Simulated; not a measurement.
# States layer by layer in five layers of TiO₂(110)

The density of states of five layers of TiO₂(110), projected onto the atoms of each layer (PBE, 10 × 4 k-points in the plane). Symbols along the top name the layers, the dashed line is the valence edge. The brightest or darkest 1 % of values share one colour.

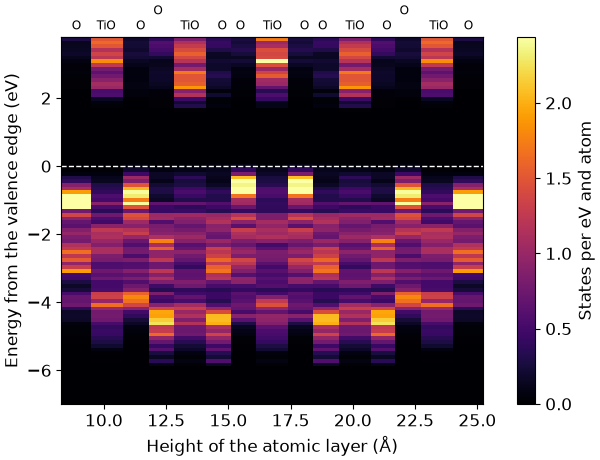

On this mesh of k-points the gap is 1.66 eV, and no layer has states in it. In the top 1 eV of the valence band the O layers at 15.5 and 18.1 Å have the most states per atom (1.63 per eV), in the lowest 1 eV of the conduction band the TiO layers at 13.4 and 20.1 Å (0.95). Only some of the empty bands were computed, so the map stops below the last of them and may lack states near its top.

The run (relaxation of atoms and DOS, PBE, TiO2, 30 atoms, k-mesh 10×4×1, cutoff 420 eV) took 13 min on 4 threads of Arm Neoverse V1, shared host.
